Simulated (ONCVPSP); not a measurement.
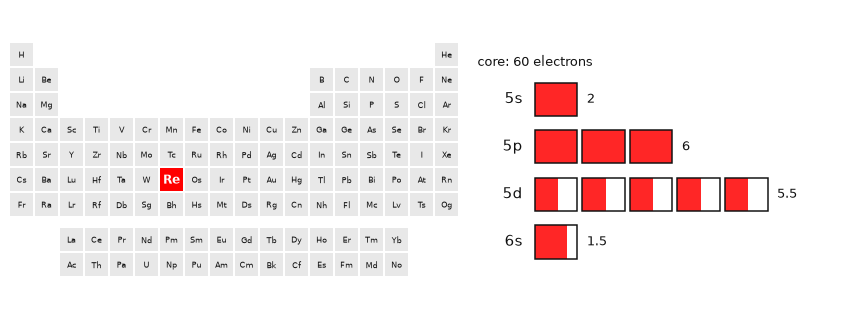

Left, the place of rhenium in the periodic table; right, the valence shells of the reference configuration: a box for each of the 2l + 1 orbitals, shaded by the share of the shell that is filled, with the electron count at the right.

Pseudopotential generation, with input and output: Re

- system: rhenium (Re, Z = 75), core [Kr] 4d10 4f14, reference valence 5s2 5p6 5d5.5 6s1.5, valence charge 15.
- method: ONCV potential, PBE, scalar-relativistic, made with ONCVPSP 4.0.1

### Input file
```
# ATOM AND REFERENCE CONFIGURATION
# atsym  z   nc   nv     iexc    psfile
  Re 75.00   10    4        4      upf
#
#   n    l    f
    1    0    2.00
    2    0    2.00
    2    1    6.00
    3    0    2.00
    3    1    6.00
    3    2   10.00
    4    0    2.00
    4    1    6.00
    4    2   10.00
    4    3   14.00
    5    0    2.00
    5    1    6.00
    5    2    5.50
    6    0    1.50
#
# PSEUDOPOTENTIAL AND OPTIMIZATION
# lmax
    2
#
#   l,   rc,      ep,       ncon, nbas, qcut
    0    1.60    0.00    4    9    7.20
    1    1.20    0.00    5    8    7.60
    2    2.55    0.00    3    8    5.00
#
# LOCAL POTENTIAL
# lloc, lpopt,  rc(5),   dvloc0
    4    5    1.10    0.00
#
# VANDERBILT-KLEINMAN-BYLANDER PROJECTORs
# l, nproj, debl
    0    2    2.50
    1    2    0.60
    2    2    3.20
#
# MODEL CORE CHARGE
# icmod, fcfact, rcfact
    1    0.50    0.00
#
# LOG DERIVATIVE ANALYSIS
# epsh1, epsh2, depsh
   -5.00    5.00    0.04
#
# OUTPUT GRID
# rlmax, drl
    6.00    0.01
#
# TEST CONFIGURATIONS
# ncnf
    4
# nvcnf
#   n    l    f
    4
    5    0    2.00
    5    1    6.00
    5    2    5.00
    6    0    2.00
#
    4
    5    0    2.00
    5    1    6.00
    5    2    5.00
    6    0    1.00
#
    4
    5    0    2.00
    5    1    6.00
    5    2    5.00
    6    0    0.00
#
    5
    5    0    2.00
    5    1    6.00
    5    2    5.00
    6    0    1.00
    6    1    1.00
#
```

Hardware: 1 CPU thread, shared host.

Launched with:
```bash
oncvpsp.x < Re.dat > Re.out
```

### Output (extracts)
```
ONCVPSP  (Optimized Norm-Conservinng Vanderbilt PSeudopotential)
scalar-relativistic version 4.0.1

#   n    l    f        energy (Ha)
    1    0    2.00    -2.6336976E+03
    2    0    2.00    -4.5659109E+02
    2    1    6.00    -3.9840616E+02
    3    0    2.00    -1.0567692E+02
    3    1    6.00    -8.8523161E+01
    3    2   10.00    -6.9092910E+01
    4    0    2.00    -2.2020159E+01
    4    1    6.00    -1.6394785E+01
    4    2   10.00    -9.3407114E+00
    4    3   14.00    -1.5123245E+00
    5    0    2.00    -3.0916212E+00
    5    1    6.00    -1.6891706E+00
    5    2    5.50    -1.7102275E-01
    6    0    1.50    -2.0607721E-01

Reference configufation results
  iterations    27
  all-electron total energy (Ha)   -1.66922131D+04

Begin loop to  construct optimized pseudo wave functions
and semi-local pseudopoentials for all angular momenta

Calculating optimized projector #   1

 for l=   0

    Fraction of norm inside rc  0.936397
    Optimizing pswf for qcut=   7.20 a_B^-1,  ecut=  25.89 Ha
    Residual kinetic energy error=  2.22D-05 Ha

    Energy error per electron        Cutoff
         Ha          eV             Ha
         0.01000     0.27211       15.80
         0.00100     0.02721       20.19
         0.00010     0.00272       23.55
         0.00001     0.00027       44.07

Calculating optimized projector #   2

 for l=   0

    Fraction of norm inside rc  0.052811
    Optimizing pswf for qcut=   7.20 a_B^-1,  ecut=  25.89 Ha
    Residual kinetic energy error=  1.53D-05 Ha

    Energy error per electron        Cutoff
         Ha          eV             Ha
         0.01000     0.27211       12.64
         0.00100     0.02721       18.68
         0.00010     0.00272       22.89
         0.00001     0.00027       27.86

WARNING wellstate: negative energy specified for n= 6 l=  1
WARNING scattering state with energy  0.25000000
WARNING will be used for the first projector

   Wellstate for l =  1  n =  6
     eigenvalue =   0.2500
     asymptotic potential =   0.7500
     half-point radius =  3.7650

Calculating optimized projector #   1

 for l=   1

    Fraction of norm inside rc  0.533614
    Optimizing pswf for qcut=   7.60 a_B^-1,  ecut=  28.89 Ha
    Residual kinetic energy error=  4.46D-03 Ha

    Energy error per electron        Cutoff
         Ha          eV             Ha
         0.01000     0.27211       25.61
         0.00100     0.02721       53.22
         0.00010     0.00272      111.95
         0.00001     0.00027      132.50

Calculating optimized projector #   2

 for l=   1

    Fraction of norm inside rc  0.063282
    Optimizing pswf for qcut=   7.60 a_B^-1,  ecut=  28.89 Ha
    Residual kinetic energy error=  1.19D-03 Ha

    Energy error per electron        Cutoff
         Ha          eV             Ha
         0.01000     0.27211       18.64
         0.00100     0.02721       30.29
         0.00010     0.00272      146.47
         0.00001     0.00027      179.13

   Wellstate for l =  2  n =  8
     eigenvalue =   3.0290
     asymptotic potential =   3.5290
     half-point radius =  4.4788

Calculating optimized projector #   1

 for l=   2

    Fraction of norm inside rc  0.785458
    Optimizing pswf for qcut=   5.01 a_B^-1,  ecut=  12.53 Ha
    Residual kinetic energy error=  3.14D-05 Ha

    Energy error per electron        Cutoff
         Ha          eV             Ha
         0.01000     0.27211        8.21
         0.00100     0.02721       10.24
         0.00010     0.00272       11.73
         0.00001     0.00027       27.56

Calculating optimized projector #   2

 for l=   2

    Fraction of norm inside rc  0.191112
    Optimizing pswf for qcut=   5.01 a_B^-1,  ecut=  12.53 Ha
    Residual kinetic energy error=  1.50D-03 Ha

    Energy error per electron        Cutoff
         Ha          eV             Ha
         0.01000     0.27211       10.52
         0.00100     0.02721       14.01
         0.00010     0.00272       46.93
         0.00001     0.00027       78.98

Construct Vanderbilt / Kleinmman-Bylander projectors

B matrix Hermiticity error, ll=   0
   1   2    4.0566E-04

  Orthonormal projector coefficients  1.5003E+01  2.1500E+00

B matrix Hermiticity error, ll=   1
   1   2    2.8535E-04

  Orthonormal projector coefficients  1.9905E+01  6.0223E+00

B matrix Hermiticity error, ll=   2
   1   2    2.1531E-04

  Orthonormal projector coefficients  6.3811E+00 -9.3207E-01

Model core correction analysis
  based on d2Exc/dn_idn_j

d2excae - all-electron derivatives

   -2.893220D-02   -2.506316D-02   -1.079249D-02   -1.507226D-03
   -2.506434D-02   -2.496960D-02   -1.421165D-02   -2.160098D-03
   -1.082255D-02   -1.432900D-02   -1.527208D-02   -5.852237D-03
   -1.572383D-03   -2.449248D-03   -6.755920D-03   -5.856017D-03

d2excps - pseudofunction derivatives with no core correction

   -5.193353D-02   -3.433741D-02   -1.115829D-02   -3.476276D-03
   -3.434036D-02   -3.241506D-02   -1.499909D-02   -2.723522D-03
   -1.118902D-02   -1.511811D-02   -1.694082D-02   -6.146647D-03
   -3.543636D-03   -3.016779D-03   -7.063354D-03   -5.997243D-03

rms 2nd derivative error    6.934748E-03

Polynomial model core charge

d2excps - pseudofunction derivatives with core correction

   -2.549336D-02   -2.371989D-02   -9.490083D-03   -1.320492D-03
   -2.372097D-02   -2.555515D-02   -1.373722D-02   -2.022047D-03
   -9.520079D-03   -1.385449D-02   -1.647400D-02   -5.993048D-03
   -1.385623D-03   -2.311144D-03   -6.896819D-03   -5.734596D-03

rms 2nd derivative error    1.151830E-03

Pseudoatom total energy  -78.957356

Diagnostic tests using Vanderbilt-Kleinman-Bylander pseudopotentials
  1 or more projectors used as specified by nproj input data

   l    rcore       rmatch      e in        delta e   norm test  slope test

   0   1.6007622   1.6493648  -3.0916212   0.0000015   1.0002160   1.0002082
   0   1.6007622   1.6493648  -0.2060772   0.0000053   1.0000527   1.0000448

   1   1.2012233   1.2376950  -1.6891706  -0.0000249   1.0001744   1.0002247
   1   1.2012233   1.2376950   0.2500000   0.0000106   1.0004708   1.0004708

   2   2.5525209   2.6300210  -0.1710227  -0.0000349   0.9999926   0.9998890
   2   2.5525209   2.6300210   3.0289772  -0.0001194   1.0000031   1.0000031

 Testing for bound ghosts
   n   l    E NL Schr. Eq   E Basis Diag.   E Cutoff

   1   0       -3.091620       -3.091619    136.87
   2   0       -0.206072       -0.139940    136.87

   2   1       -1.689196       -1.687901    209.18

   3   2       -0.171058       -0.170669     52.94

 Testing for highly-localized positive-energy ghosts
       l    <radius>/rc     E Basis Diag.   E Cutoff

       0        0.285660        3.628578    136.87  WARNING - GHOST(+)

       2        0.946416        9.150528     52.94  WARNING - GHOST(+)

Test configuration 0

   n   l     f        eae           eps        diff
   1   0  2.0000-2633.69764255
   2   0  2.0000 -456.59108921
   2   1  6.0000 -398.40616316
   3   0  2.0000 -105.67691900
   3   1  6.0000  -88.52316071
   3   2 10.0000  -69.09290959
   4   0  2.0000  -22.02015884
   4   1  6.0000  -16.39478510
   4   2 10.0000   -9.34071142
   4   3 14.0000   -1.51232449
   5   0  2.0000   -3.09162122   -3.09161972    1.50D-06
   5   1  6.0000   -1.68917062   -1.68919556   -2.49D-05
   5   2  5.5000   -0.17102275   -0.17105761   -3.49D-05
   6   0  1.5000   -0.20607721   -0.20607187    5.34D-06

    Total energies and differences
      AE_ref= -1.66922131D+04  AE_tst= -1.66922131D+04  dif=  0.00D+00
      PS_ref= -7.89573562D+01  PS_tst= -7.89573562D+01  dif=  4.26D-14
      PSP excitation error= -4.26D-14

Test configuration 1

   n   l     f        eae           eps        diff
   1   0  2.0000-2633.73871380
   2   0  2.0000 -456.63410350
   2   1  6.0000 -398.44912426
   3   0  2.0000 -105.71941967
   3   1  6.0000  -88.56565872
   3   2 10.0000  -69.13558594
   4   0  2.0000  -22.06253706
   4   1  6.0000  -16.43721694
   4   2 10.0000   -9.38327472
   4   3 14.0000   -1.55480569
   5   0  2.0000   -3.13294052   -3.13094326    2.00D-03
   5   1  6.0000   -1.72761312   -1.72687642    7.37D-04
   5   2  5.0000   -0.19723111   -0.19671190    5.19D-04
   6   0  2.0000   -0.21841899   -0.21861759   -1.99D-04

    Total energies and differences
      AE_ref= -1.66922131D+04  AE_tst= -1.66922272D+04  dif= -1.40D-02
      PS_ref= -7.89573562D+01  PS_tst= -7.89716329D+01  dif= -1.43D-02
      PSP excitation error=  2.35D-04

Test configuration 2

   n   l     f        eae           eps        diff
   1   0  2.0000-2634.02579288
   2   0  2.0000 -456.91906887
   2   1  6.0000 -398.73414772
   3   0  2.0000 -106.00467843
   3   1  6.0000  -88.85092106
   3   2 10.0000  -69.42069518
   4   0  2.0000  -22.34795228
   4   1  6.0000  -16.72259074
   4   2 10.0000   -9.66852308
   4   3 14.0000   -1.84001823
   5   0  2.0000   -3.41860063   -3.41910054   -5.00D-04
   5   1  6.0000   -2.01427839   -2.01462689   -3.49D-04
   5   2  5.0000   -0.47561849   -0.47547885    1.40D-04
   6   0  1.0000   -0.46610948   -0.46638232   -2.73D-04

    Total energies and differences
      AE_ref= -1.66922131D+04  AE_tst= -1.66918873D+04  dif=  3.26D-01
      PS_ref= -7.89573562D+01  PS_tst= -7.86314338D+01  dif=  3.26D-01
      PSP excitation error= -9.20D-05

Test configuration 3

   n   l     f        eae           eps        diff
   1   0  2.0000-2634.35423161
   2   0  2.0000 -457.24468089
   2   1  6.0000 -399.05984850
   3   0  2.0000 -106.33033121
   3   1  6.0000  -89.17658001
   3   2 10.0000  -69.74620089
   4   0  2.0000  -22.67370831
   4   1  6.0000  -17.04829363
   4   2 10.0000   -9.99405792
   4   3 14.0000   -2.16536127
   5   0  2.0000   -3.74364655   -3.74822659   -4.58D-03
   5   1  6.0000   -2.33935568   -2.34181678   -2.46D-03
   5   2  5.0000   -0.78703669   -0.78773350   -6.97D-04

    Total energies and differences
      AE_ref= -1.66922131D+04  AE_tst= -1.66912875D+04  dif=  9.26D-01
      PS_ref= -7.89573562D+01  PS_tst= -7.80308301D+01  dif=  9.27D-01
      PSP excitation error= -8.63D-04

Test configuration 4

   n   l     f        eae           eps        diff
   1   0  2.0000-2633.80156502
   2   0  2.0000 -456.69586960
   2   1  6.0000 -398.51087499
   3   0  2.0000 -105.78150812
   3   1  6.0000  -88.62774260
   3   2 10.0000  -69.19758276
   4   0  2.0000  -22.12478130
   4   1  6.0000  -16.49942949
   4   2 10.0000   -9.44540593
   4   3 14.0000   -1.61692371
   5   0  2.0000   -3.19541306   -3.19518820    2.25D-04
   5   1  6.0000   -1.79035572   -1.79029948    5.62D-05
   5   2  5.0000   -0.25378698   -0.25331530    4.72D-04
   6   0  1.0000   -0.25987538   -0.26008832   -2.13D-04
   6   1  1.0000   -0.07793583   -0.07801365   -7.78D-05

    Total energies and differences
      AE_ref= -1.66922131D+04  AE_tst= -1.66920513D+04  dif=  1.62D-01
      PS_ref= -7.89573562D+01  PS_tst= -7.87956170D+01  dif=  1.62D-01
      PSP excitation error=  9.60D-05
```

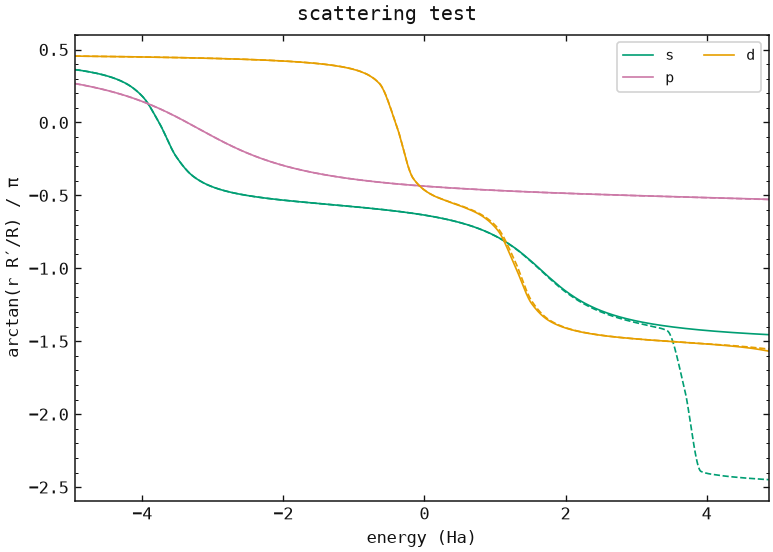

Unwrapped phase arctan(r R′/R) in units of π against energy, all-electron (solid) and pseudo (dashed); the pseudo phase is matched to the all-electron one at the reference energy. Here R(r) is the radial function. Not drawn: f: not judged.

- Poles, where the radial function vanishes at the test radius: s: all-electron at -2.5 Ha, pseudo at -2.5 and 3.6 Ha; p: all-electron at 2.9 Ha, pseudo at 2.9 Ha; d: all-electron at 0.1 and 3.4 Ha, pseudo at 0.1 and 3.4 Ha.
- Range over which the phases agree within 0.05 rad: s: up to about 3.2 Ha; p: over the whole range drawn; d: up to about 1.0 Ha.
- Ghost states: Going away from the reference energies, the phases part by more than π/2 in: s at about 3.7 Ha (above its reference energy, pseudo phase lower, at the flagged ghost). Such a step is either a state that only one of the two atoms has or an ordinary level shifted in energy. The separate test gives: no bound ghost flagged; GHOST(+) flagged for s at 98.7 eV, d at 249.0 eV.

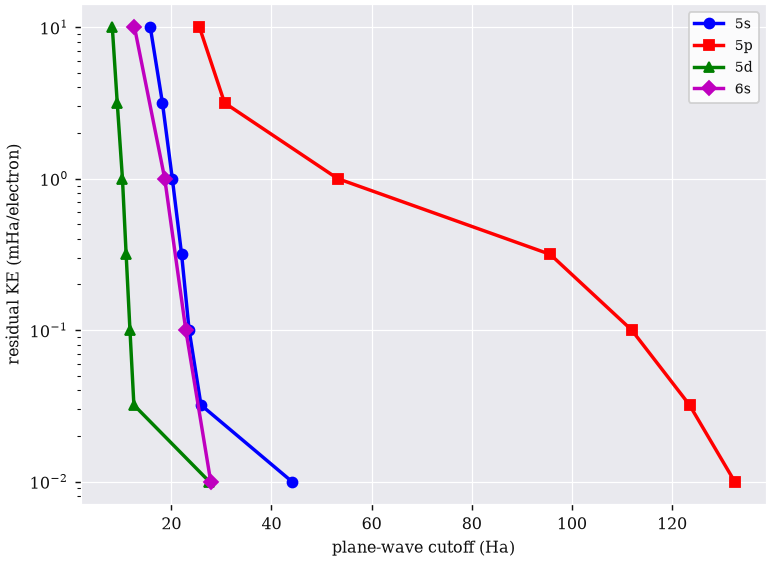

Residual kinetic energy of the pseudo-waves (the first of each channel, and further valence shells) beyond the plane-wave cutoff, as the generator prints it.

- Hardest wave at 1 mHa per electron: 5p, with rc = 1.20 bohr and qcut = 7.6 1/bohr. The optimisation minimises, but can't always remove, the kinetic energy above qcut²/2 = 28.9 Ha, and a larger rc would as a rule soften the wave at some cost in transferability.
- Cutoffs for 1 mHa per electron: 5p: 53 Ha; 5s: 20 Ha; 6s: 19 Ha; 5d: 10 Ha.
- Cutoffs for the occupied states: 53 Ha for 1 mHa and 112 Ha for 0.1 mHa per electron. The first is set by 5p.

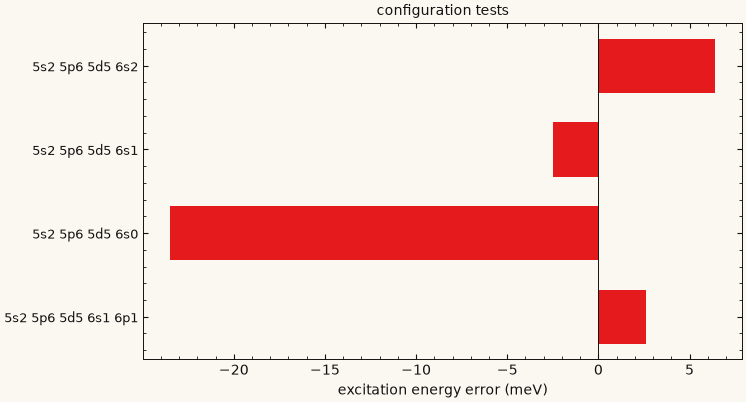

Errors, all-electron minus pseudo, of the energies of valence configurations relative to the unpolarised reference 5s2 5p6 5d5.5 6s1.5.

- Worst configuration: 5s2 5p6 5d5 6s0 (charge +2): the error is -23 meV on an all-electron energy of +25.19 eV relative to the reference, or 0.093 %.
- Errors in meV: 5s2 5p6 5d5 6s2: +6.4; 5s2 5p6 5d5 6s1: -2.5; 5s2 5p6 5d5 6s0: -23; 5s2 5p6 5d5 6s1 6p1: +2.6.
- Configurations within 10 meV and within 50 meV: 3 and 4 of 4.

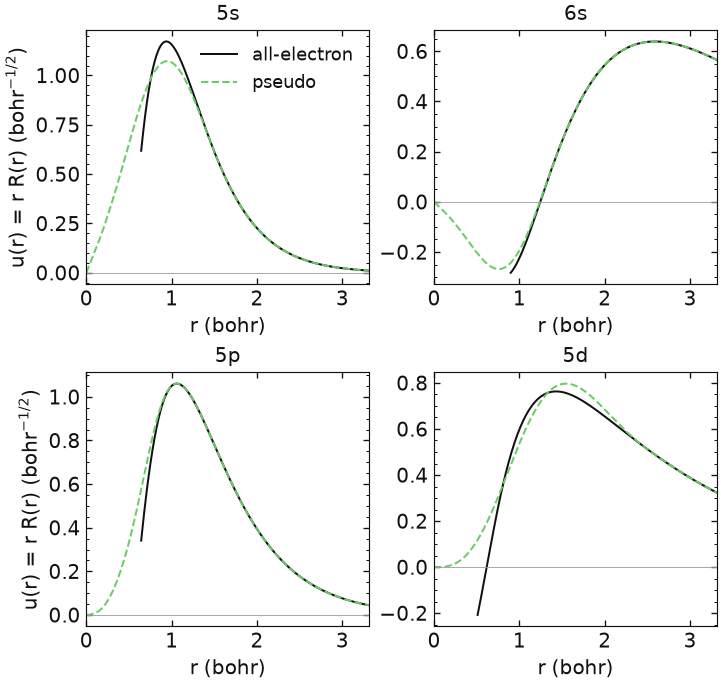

All-electron valence functions (solid) with their pseudo partners (dashed). The innermost oscillations of some all-electron curves aren't drawn. Reference configuration 5s2 5p6 5d5.5 6s1.5.

- Matching radii: 5s at 1.60 bohr; 6s at 1.60 bohr; 5p at 1.20 bohr; 5d at 2.55 bohr. The curves merge smoothly, so the plot gives these only roughly.
- Nodes of the pseudo-waves: 5s has no node; 6s has a node at about 1.2 bohr; 5p has no node; 5d has no node. A node in 6s is expected, since a lower shell of the same l is also in the valence and the two must stay orthogonal.
- Cutoffs needed: 53 Ha (loose) and 112 Ha (tight), as the cutoffs at which the residual kinetic energy of the hardest occupied pseudo-wave falls to 1 and 0.1 mHa per electron.

### Key numbers

- outcome: generated
- cutoffs needed: 53 Ha and 112 Ha (the cutoffs at which the residual kinetic energy of the hardest occupied pseudo-wave falls to 1 and 0.1 mHa per electron)
- ghost test: no bound ghost flagged; GHOST(+) flagged for s at 98.7 eV, d at 249.0 eV
- largest excitation error: -23 meV (all-electron minus pseudo) for 5s2 5p6 5d5 6s0, out of 4 test configurations
- rms error of d²Exc/dni dnj: 6.93 mHa without and 1.15 mHa with the model core
- range over which the phases arctan(r R′/R) at the test radius agree within 0.05 rad (a looser test near the poles than one of phase shifts): s: up to about 3.2 Ha; p: over the whole range computed; d: up to about 1.0 Ha; f: not judged, local potential alone
- wall time: 6 s

### Remarks

Warnings of the program, in the generation or the tests: wellstate: negative energy specified for n= 6 l= 1.
